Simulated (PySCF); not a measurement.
Run report: C$_{4}$H$_{6}$GeO, geometry relaxation

- system: C$_{4}$H$_{6}$GeO
- method: PBE0-D3(BJ)/def2-SVP geometry optimisation, gas phase (PySCF 2.14.0)

It belongs to a series of runs on one base structure; here: H on C replaced by OGeH3.

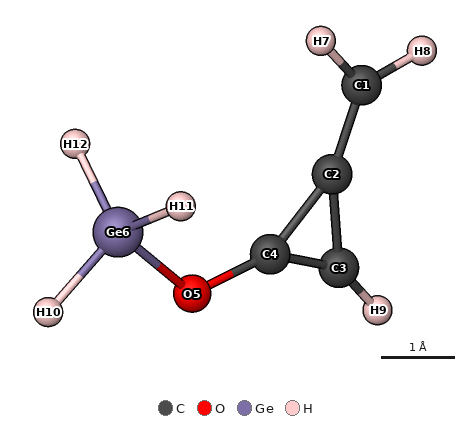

*The input geometry (ball-and-stick view, seen at a tilt; atoms are numbered from 1 in the order of the input). Sticks mark near contacts.*

Bond lengths as drawn: C–C 1.29 to 1.46 Å, C–H 1.04 to 1.09 Å, C–O 1.35 Å, Ge–H 1.49 to 1.51 Å and Ge–O 1.80 Å.

### The input
```
{"job": {"xc": "PBE0", "basis": "def2-SVP", "d3": "d3bj", "grid": 1, "shake": 0.01, "kind": "geom"}, "charge": 0, "multiplicity": 1}
C      2.108620     0.549820     0.317480
C      1.280710    -0.195980    -0.391920
C      0.966540    -1.189780    -1.418840
C      0.004960    -0.676250    -0.725460
O     -1.327580    -0.650990    -0.510010
Ge    -2.153220     0.386030     0.709110
H      1.709680     1.233170     1.073630
H      3.168950     0.580710     0.157010
H      1.342720    -1.840650    -2.144470
H     -3.552300    -0.053010     0.458170
H     -1.642900     0.011570     2.078810
H     -1.866480     1.817090     0.387470
```

The first line tells a small driver script what to run in PySCF; the rest is the geometry in Å.

Hardware: 1 CPU thread, shared host.

Run as:
```bash
OMP_NUM_THREADS=1 python <driver script> task.json out
```

### What the program printed
```
step   0  E = -2307.18844367  max force = 0.079627
step   1  E = -2307.19440797  max force = 0.014225
step   2  E = -2307.19557944  max force = 0.009264
step   3  E = -2307.19604567  max force = 0.003758
step   4  E = -2307.19618984  max force = 0.002844
step   5  E = -2307.19624037  max force = 0.001150
step   6  E = -2307.19625435  max force = 0.000458
step   7  E = -2307.19625856  max force = 0.000273
optimisation converged
```

### Trajectory as extended XYZ (Å, eV, eV/Å), 8 frames, from step=0 to step=7
```
12
Properties=species:S:1:pos:R:3:forces:R:3 step=0 energy=-62781.79536
C     2.1086    0.5498    0.3175   -0.1799   0.7560   0.6383
C     1.2807   -0.1960   -0.3919    0.1717  -0.3749  -0.3493
C     0.9665   -1.1898   -1.4188    1.1250   0.3754   0.2861
C     0.0050   -0.6763   -0.7255   -4.0946   0.6601   1.2155
O    -1.3276   -0.6510   -0.5100    1.9258  -0.4017  -0.6871
Ge   -2.1532    0.3860    0.7091    0.4021  -0.2714   0.0689
H     1.7097    1.2332    1.0736   -0.0036  -0.0676   0.0000
H     3.1690    0.5807    0.1570    0.6774  -0.1403  -0.1837
H     1.3427   -1.8406   -2.1445    0.5643  -1.0580  -1.2248
H    -3.5523   -0.0530    0.4582   -0.8390  -0.0885  -0.0307
H    -1.6429    0.0116    2.0788    0.1547  -0.1299   0.4545
H    -1.8665    1.8171    0.3875    0.0961   0.7408  -0.1876
12
Properties=species:S:1:pos:R:3:forces:R:3 step=1 energy=-62781.95766
C     2.0282    0.7831    0.1651    0.1943   0.1137  -0.0214
C     1.2162   -0.0283   -0.5157   -0.0132   0.0585   0.0417
C     0.9711   -1.0491   -1.5125   -0.0172   0.0693  -0.3201
C    -0.0541   -0.6337   -0.7761    0.3195  -0.7315   0.0344
O    -1.2857   -0.8833   -0.4270   -0.4521   0.5720   0.3362
Ge   -2.0856    0.1383    0.8954    0.0058  -0.0601  -0.2588
H     1.6414    1.4147    0.9636   -0.0294   0.0512   0.0796
H     3.0961    0.8428   -0.0683   -0.1234  -0.0081   0.0024
H     1.3867   -1.7110   -2.2767   -0.0707   0.1213   0.1974
H    -3.5726   -0.2436    0.7365    0.2396   0.0509   0.0405
H    -1.4960   -0.2825    2.2568   -0.0315   0.0021  -0.1682
H    -1.8021    1.6224    0.5629   -0.0217  -0.2393   0.0365
12
Properties=species:S:1:pos:R:3:forces:R:3 step=2 energy=-62781.98954
C     1.9948    0.7930    0.1751    0.0035   0.0391  -0.0418
C     1.2007   -0.0410   -0.5044   -0.0365   0.0745   0.0631
C     0.9693   -1.0608   -1.5101   -0.0354   0.1507  -0.1099
C    -0.0588   -0.6699   -0.7671    0.1336  -0.4764   0.1435
O    -1.3008   -0.8918   -0.4239   -0.0908   0.2828  -0.0259
Ge   -2.0621    0.1428    0.8853    0.0387  -0.0372  -0.0777
H     1.6016    1.4130    0.9836   -0.0213  -0.0134  -0.0157
H     3.0538    0.8835   -0.0724    0.0069  -0.0083   0.0047
H     1.3913   -1.7010   -2.2806    0.0058  -0.0027   0.0273
H    -3.5467   -0.1924    0.7408   -0.0100  -0.0003   0.0146
H    -1.4698   -0.3071    2.2247    0.0055  -0.0135   0.0172
H    -1.7297    1.6016    0.5530    0.0002   0.0047   0.0008
12
Properties=species:S:1:pos:R:3:forces:R:3 step=3 energy=-62782.00222
C     1.9590    0.8080    0.1732   -0.1003   0.0089  -0.0081
C     1.1878   -0.0549   -0.4967   -0.0124  -0.0063  -0.0345
C     0.9761   -1.0798   -1.5040   -0.0148   0.0958  -0.0044
C    -0.0576   -0.7100   -0.7603    0.0208  -0.1614   0.1672
O    -1.3115   -0.8926   -0.4346    0.0569   0.0398  -0.1932
Ge   -2.0348    0.1453    0.8808    0.0132   0.0120   0.0836
H     1.5313    1.4192    0.9711    0.0455   0.0141  -0.0023
H     3.0163    0.9274   -0.0667    0.0179  -0.0043   0.0069
H     1.4085   -1.7023   -2.2802    0.0269  -0.0439  -0.0436
H    -3.5294   -0.1250    0.7361   -0.0645  -0.0106  -0.0044
H    -1.4616   -0.3569    2.2091    0.0025  -0.0035   0.0420
H    -1.6407    1.5913    0.5764    0.0084   0.0595  -0.0090
12
Properties=species:S:1:pos:R:3:forces:R:3 step=4 energy=-62782.00615
C     1.9356    0.8252    0.1656    0.0347  -0.0143  -0.0398
C     1.1809   -0.0613   -0.4923   -0.0552   0.0233   0.0195
C     0.9854   -1.0965   -1.4928    0.0122   0.0199   0.0246
C    -0.0549   -0.7331   -0.7553   -0.0335   0.0280   0.1083
O    -1.3183   -0.8844   -0.4535    0.0532  -0.0497  -0.1463
Ge   -2.0253    0.1418    0.8816   -0.0061   0.0230   0.0908
H     1.5193    1.4549    0.9551   -0.0400  -0.0361  -0.0227
H     2.9922    0.9429   -0.0774    0.0426   0.0095   0.0029
H     1.4263   -1.7141   -2.2691    0.0145  -0.0234  -0.0337
H    -3.5282   -0.0774    0.7165   -0.0273  -0.0076  -0.0117
H    -1.4860   -0.4126    2.2052   -0.0001   0.0021   0.0142
H    -1.5838    1.5844    0.6207    0.0049   0.0254  -0.0061
12
Properties=species:S:1:pos:R:3:forces:R:3 step=5 energy=-62782.00752
C     1.9374    0.8323    0.1553   -0.0115  -0.0028   0.0048
C     1.1833   -0.0614   -0.4927    0.0052  -0.0084  -0.0283
C     0.9903   -1.1042   -1.4849    0.0074  -0.0288   0.0096
C    -0.0520   -0.7347   -0.7526   -0.0106   0.0591   0.0414
O    -1.3193   -0.8737   -0.4644    0.0072  -0.0304  -0.0442
Ge   -2.0256    0.1402    0.8857   -0.0089   0.0046   0.0271
H     1.5034    1.4625    0.9342    0.0138   0.0081   0.0038
H     2.9968    0.9528   -0.0783   -0.0054  -0.0016   0.0021
H     1.4323   -1.7264   -2.2584   -0.0033   0.0026  -0.0067
H    -3.5306   -0.0600    0.7020    0.0011  -0.0026  -0.0063
H    -1.5064   -0.4408    2.2066    0.0029   0.0006  -0.0010
H    -1.5661    1.5832    0.6517    0.0020  -0.0004  -0.0024
12
Properties=species:S:1:pos:R:3:forces:R:3 step=6 energy=-62782.00790
C     1.9423    0.8347    0.1522    0.0019  -0.0003   0.0048
C     1.1853   -0.0587   -0.4930    0.0024   0.0038  -0.0142
C     0.9907   -1.1052   -1.4806    0.0039  -0.0235   0.0067
C    -0.0520   -0.7288   -0.7520    0.0015   0.0207   0.0099
O    -1.3201   -0.8678   -0.4686   -0.0071  -0.0032  -0.0060
Ge   -2.0303    0.1382    0.8870   -0.0032  -0.0045  -0.0005
H     1.5126    1.4717    0.9278    0.0032   0.0031   0.0026
H     3.0026    0.9482   -0.0809   -0.0049  -0.0015  -0.0002
H     1.4316   -1.7325   -2.2509   -0.0040   0.0079  -0.0001
H    -3.5345   -0.0616    0.6947    0.0045   0.0002  -0.0003
H    -1.5151   -0.4510    2.2059    0.0014   0.0007  -0.0033
H    -1.5694    1.5825    0.6625    0.0004  -0.0034   0.0006
12
Properties=species:S:1:pos:R:3:forces:R:3 step=7 energy=-62782.00802
C     1.9445    0.8379    0.1493    0.0036  -0.0011   0.0043
C     1.1862   -0.0565   -0.4930   -0.0007   0.0092  -0.0050
C     0.9915   -1.1075   -1.4757    0.0011  -0.0141   0.0098
C    -0.0522   -0.7246   -0.7519    0.0068   0.0007  -0.0102
O    -1.3218   -0.8614   -0.4740   -0.0089   0.0048   0.0092
Ge   -2.0330    0.1362    0.8873    0.0009  -0.0045  -0.0078
H     1.5165    1.4810    0.9208   -0.0016  -0.0005   0.0001
H     3.0056    0.9461   -0.0825   -0.0010  -0.0007  -0.0010
H     1.4323   -1.7391   -2.2425   -0.0017   0.0066  -0.0014
H    -3.5370   -0.0583    0.6888    0.0016   0.0008   0.0015
H    -1.5223   -0.4646    2.2026    0.0002   0.0000  -0.0008
H    -1.5669    1.5806    0.6749   -0.0003  -0.0011   0.0014
```

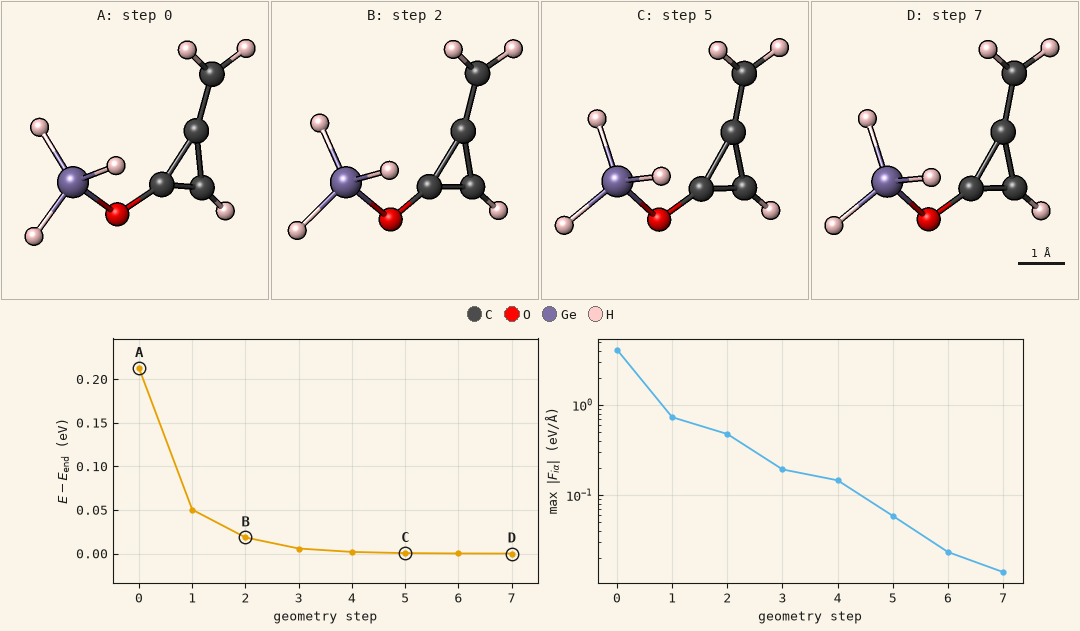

*Frames of the relaxation (ball-and-stick view, seen at a tilt) above the curves, on which the letters mark them (steps are counted from 0).*

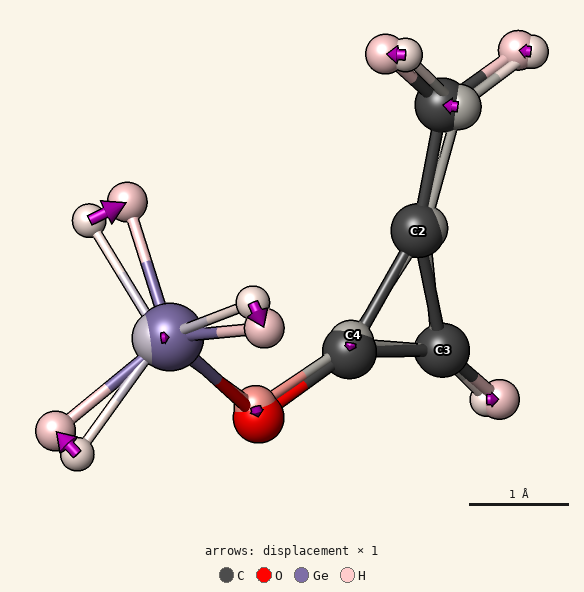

*Start (faint) and end (solid) with the displacements as pink arrows, at true length (ball-and-stick view, seen at a tilt). The two geometries are laid on each other by the best rigid fit.*

After 7 geometry steps the energy has fallen by 0.213 eV. The largest force component goes from 4.1 to 0.014 eV/Å. The largest move after the best rigid fit is that of H12, 0.43 Å. By element the largest moves are H 0.43 Å, C 0.17 Å, O 0.12 Å, Ge 0.09 Å. Among the contacts that change: C4–O5 1.350 → 1.307 Å, C3–H9 1.045 → 1.087 Å, Ge6–H10 1.488 → 1.529 Å, C3–C4 1.292 → 1.327 Å. Among the angles that change: C4–O5–Ge6 124.8° → 118.6°, O5–Ge6–H10 98.5° → 102.5°, C2–C1–H8 123.7° → 121.0°. (Atoms are counted from 1 in the order of the input.)

### Summary

```csv
quantity,value
outcome,converged
total energy,−2307.196259 hartree
dipole moment,2.57 D
point group,C1
wall time,39 s
peak memory,0.51 GiB
```

Hardware: one thread of Intel Xeon 6975P-C. The machine was shared with other jobs.
